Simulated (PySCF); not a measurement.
## What a change does: NMR shielding calculation on CH$_{7}$BN$_{2}$

System: CH$_{7}$BN$_{2}$.
Method of the first run: GIAO PBE0/6-31G NMR shielding, non-relativistic, gas phase (PySCF 2.14.0).

The geometry comes from this level: PBE0-D3(BJ)/def2-SVP. Text and figures count atoms from 1; the logs count them from 0 in places.

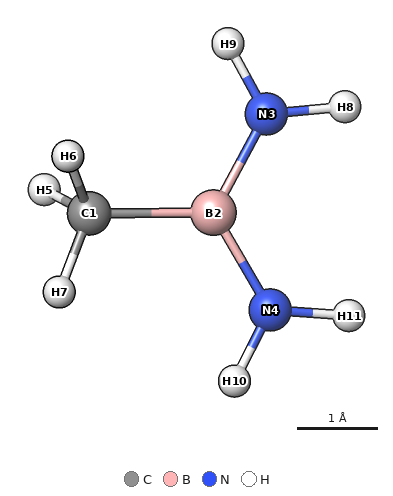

The structure as given in the input (ball-and-stick view, seen at a tilt; atoms are numbered from 1 in the order of the input). Bond lengths as drawn: B–C 1.59 Å, B–N 1.42 Å, C–H 1.10 Å and H–N 1.01 Å.

**Input, the first run**
```
{"job": {"kind": "nmr", "xc": "PBE0", "basis": "6-31G", "pop": true}, "charge": 0, "multiplicity": 1}
C     -1.094112    -0.834129    -0.083525
B      0.168020     0.127628     0.000710
N      1.419571    -0.400042     0.411127
N      0.032264     1.502349    -0.317717
H     -1.416860    -1.137586     0.926759
H     -0.859753    -1.761229    -0.631962
H     -1.960416    -0.367775    -0.577658
H      2.265185     0.145016     0.500821
H      1.544297    -1.375134     0.637712
H     -0.845513     1.901557    -0.613699
H      0.785016     2.174275    -0.269107
```

The first line tells a small driver script what to run in PySCF; the rest is the geometry in Å.

Launched with:
```bash
OMP_NUM_THREADS=1 python <driver script> task.json out
```

Hardware: 1 CPU thread, shared host.

**Output (the first run)**
```
coarse grid: 8640 points
cycle   1  E = -176.4707016816  dE =  2.914e-01  |g| = 5.564e-01  |ddm| = 2.848e+00
cycle   2  E = -176.4548193397  dE =  1.588e-02  |g| = 6.240e-01  |ddm| = 9.716e-01
cycle   3  E = -176.5460721518  dE = -9.125e-02  |g| = 3.871e-02  |ddm| = 5.014e-01
cycle   4  E = -176.5463964434  dE = -3.243e-04  |g| = 1.609e-02  |ddm| = 4.728e-02
cycle   5  E = -176.5464613679  dE = -6.492e-05  |g| = 3.004e-03  |ddm| = 1.440e-02
cycle   6  E = -176.5464638546  dE = -2.487e-06  |g| = 3.699e-04  |ddm| = 3.222e-03
final grid: 82008 points
cycle   7  E = -176.5110959338  dE = -7.456e-06  |g| = 8.287e-03  |ddm| = 1.505e-02
cycle   8  E = -176.5110899464  dE =  5.987e-06  |g| = 9.937e-03  |ddm| = 1.356e-02
cycle   9  E = -176.5111119801  dE = -2.203e-05  |g| = 4.675e-04  |ddm| = 7.004e-03
cycle  10  E = -176.5111120386  dE = -5.849e-08  |g| = 9.157e-05  |ddm| = 4.758e-04
cycle  11  E = -176.5111120404  dE = -1.800e-09  |g| = 2.695e-05  |ddm| = 8.808e-05
cycle  12  E = -176.5111120406  dE = -2.128e-10  |g| = 2.315e-06  |ddm| = 2.996e-05
converged SCF energy = -176.5111120406

GIAO shielding tensors (ppm)
atom      isotropic    diamagn.    paramagn.     s11        s22        s33       span
  0 C      196.096     249.479     -53.383    189.266    194.686    204.336     15.071
  1 B       93.043     190.890     -97.847     74.989     75.830    128.309     53.321
  2 N      211.601     321.287    -109.686    164.422    220.136    250.245     85.824
  3 N      207.773     321.099    -113.326    161.242    214.148    247.930     86.688
  4 H       32.146      30.137       2.009     28.480     29.723     38.233      9.753
  5 H       32.282      30.390       1.892     28.219     30.351     38.275     10.055
  6 H       32.675      30.834       1.841     28.481     31.015     38.528     10.047
  7 H       31.181      31.230      -0.049     25.222     27.780     40.541     15.319
  8 H       31.032      31.323      -0.292     24.843     28.888     39.364     14.520
  9 H       30.905      31.263      -0.358     24.717     28.698     39.300     14.583
 10 H       31.208      31.198       0.009     25.257     27.805     40.561     15.305
```

For the second run the input was changed thus:
```diff
-"basis": "6-31G"
+"basis": "STO-3G"
```

What does this change do to the results?

The total energy of the second run is 1369.2 kcal/mol higher, which measures the change of settings and not a stability. The HOMO goes from −6.27 to −3.81 eV. The LUMO goes from 2.57 to 6.17 eV. The dipole moment goes from 1.22 to 1.34 D. Of all shieldings, the largest change is that of N4, by +58.9 ppm. The SCF takes 10 iterations against 12. The basis functions go from 50 to 27.

**Output (the second run)**
```
coarse grid: 8640 points
cycle   1  E = -174.2702027757  dE =  3.615e-01  |g| = 4.667e-01  |ddm| = 3.934e+00
cycle   2  E = -174.2973538293  dE = -2.715e-02  |g| = 3.763e-01  |ddm| = 1.056e+00
cycle   3  E = -174.3384351147  dE = -4.108e-02  |g| = 3.754e-02  |ddm| = 4.777e-01
cycle   4  E = -174.3389358611  dE = -5.007e-04  |g| = 5.143e-03  |ddm| = 5.977e-02
cycle   5  E = -174.3389430626  dE = -7.202e-06  |g| = 2.053e-03  |ddm| = 8.628e-03
final grid: 82008 points
cycle   6  E = -174.3291949013  dE = -1.004e-05  |g| = 3.506e-03  |ddm| = 1.331e-02
cycle   7  E = -174.3291965730  dE = -1.672e-06  |g| = 2.779e-03  |ddm| = 7.931e-03
cycle   8  E = -174.3291988112  dE = -2.238e-06  |g| = 2.784e-04  |ddm| = 3.539e-03
cycle   9  E = -174.3291988401  dE = -2.897e-08  |g| = 3.527e-05  |ddm| = 4.454e-04
cycle  10  E = -174.3291988404  dE = -3.080e-10  |g| = 1.594e-05  |ddm| = 5.865e-05
converged SCF energy = -174.3291988404

GIAO shielding tensors (ppm)
atom      isotropic    diamagn.    paramagn.     s11        s22        s33       span
  0 C      226.816     245.019     -18.202    224.995    225.901    229.553      4.558
  1 B      103.066     198.336     -95.270     86.827     87.801    134.569     47.742
  2 N      267.890     312.141     -44.251    240.004    279.760    283.907     43.903
  3 N      266.690     312.134     -45.445    239.316    276.584    284.169     44.854
  4 H       32.333      30.514       1.819     28.024     29.243     39.734     11.710
  5 H       32.327      30.678       1.650     27.530     29.841     39.611     12.081
  6 H       32.442      30.969       1.473     27.361     30.404     39.561     12.200
  7 H       30.786      30.677       0.109     24.031     28.130     40.197     16.166
  8 H       30.646      30.817      -0.171     23.637     29.130     39.172     15.535
  9 H       30.565      30.840      -0.275     23.624     28.978     39.094     15.471
 10 H       30.758      30.653       0.105     23.932     28.101     40.241     16.309
```

**The two runs side by side**

| quantity | the first run | the second run |
| --- | --- | --- |
| outcome | converged | converged |
| total energy (hartree) | −176.511112 | −174.329199 |
| HOMO (eV) | −6.27 | −3.81 |
| LUMO (eV) | 2.57 | 6.17 |
| dipole moment (D) | 1.22 | 1.34 |
| shielding of C1 (ppm) | 196.1 | 226.8 |
| shielding of B2 (ppm) | 93.0 | 103.1 |
| shielding of N3 (ppm) | 211.6 | 267.9 |
| shielding of N4 (ppm) | 207.8 | 266.7 |
| shielding of H8 (ppm) | 31.2 | 30.8 |
| shielding of H9 (ppm) | 31.0 | 30.6 |
| shielding of H11 (ppm) | 31.2 | 30.8 |
| SCF iterations | 12 | 10 |
| basis functions | 50 | 27 |
| wall time (shared host) | 5.3 s | 2.6 s |

Hardware for the timed runs behind this: one thread of Arm Neoverse N1. The machines were shared with other jobs.
